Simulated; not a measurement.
**B3Pb: a trial structure relaxed**

Where does B3Pb go from the start given, Ni3Sn (D0_19) type (P6_3/mmc, No. 194)?

Method: DFT PBE, scalar-relativistic, plane waves, PAW.

### Step 1. The starting structure

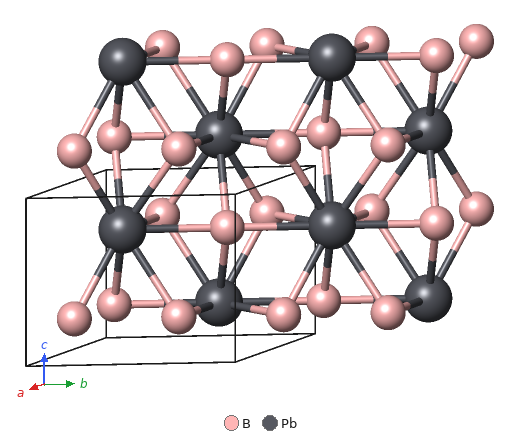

Start, viewed slightly off an axis; boron pink, lead dark grey. 1×2×2 cells are drawn.

As a file:

```
B Pb
1.0
     5.27426    0.00000    0.00000
    -2.63713    4.56764    0.00000
     0.00000    0.00000    4.23341
B Pb
6 2
Direct
  0.83300 0.66600 0.25000
  0.16700 0.83300 0.75000
  0.33400 0.16700 0.25000
  0.16700 0.33400 0.75000
  0.83300 0.16700 0.25000
  0.66600 0.83300 0.75000
  0.33333 0.66667 0.25000
  0.66667 0.33333 0.75000
```

### Step 2. Probe: one point at the start

Contents of input.yaml:

```yaml
crystal:
  lattice:
    - [5.274258446, 0.0, 0.0]
    - [-2.637129223, 4.5676418004, 0.0]
    - [0.0, 0.0, 4.2334061805]
  atoms:
    - { symbol: B, position: [0.833, 0.666, 0.25] }
    - { symbol: B, position: [0.167, 0.833, 0.75] }
    - { symbol: B, position: [0.334, 0.167, 0.25] }
    - { symbol: B, position: [0.167, 0.334, 0.75] }
    - { symbol: B, position: [0.833, 0.167, 0.25] }
    - { symbol: B, position: [0.666, 0.833, 0.75] }
    - { symbol: Pb, position: [0.3333333333, 0.6666666667, 0.25] }
    - { symbol: Pb, position: [0.6666666667, 0.3333333333, 0.75] }
basis:
  ecutwfc: 420
kpoints:
  mp_grid: { grid: [6, 6, 4] }
hamiltonian:
  xc: pbe
scf:
  occupations: { method: gaussian, width: 0.1 }
  lower_state_search: "off"
output:
  forces: true
  stress: true
  eigenvalues: true
```

Launch:

```sh
$ dft run input.yaml --threads 1 --pin off --max-ram 2560MiB --backend cpu --events-out ev --progress --plain --runs-dir out
```

Log (excerpt; [...] marks lines left out):

```text
[...]
SCF converged after 6 iterations
Free energy (F): -24728.888749 eV
[...]
E sigma→0 (E₀):  -24728.871990 eV
Entropy (-TS):   -0.033518 eV (-4.190 meV/atom)
Fermi energy:    10.938018 eV
[...]
--- Forces (eV/Å), atoms counted from 1 ---
  atom   1  B      0.00000000     1.34627811     0.00000000
  atom   2  B     -1.16591104     0.67313905     0.00000000
  atom   3  B     -1.16591104    -0.67313905    -0.00000000
  atom   4  B     -0.00000000    -1.34627811    -0.00000000
  atom   5  B      1.16591104    -0.67313905    -0.00000000
  atom   6  B      1.16591104     0.67313905     0.00000000
  atom   7  Pb     0.00000000     0.00000000    -0.00000000
  atom   8  Pb    -0.00000000    -0.00000000     0.00000000
[...]
--- Stress (GPa, compression-positive) ---
        3.886713      -0.000000       0.000000
       -0.000000       3.886713      -0.000000
        0.000000      -0.000000       8.655800
  P = ⅓ Tr σ = 5.4764 GPa (54.764 kbar)
--- Band table (eV; the first three rows and the last of 21) ---
[...]
```

Wall time 2.1 s (1 thread of Intel Xeon 6975P-C (Granite Rapids), shared host); peak memory 0.41 GiB.

The probe gives pressure 5.5 GPa, largest force 1.35 eV/Å, gap on this mesh none (metal). Stress or forces are large, so a loose relaxation on a coarse mesh comes first.

[end of part 1 of 4]
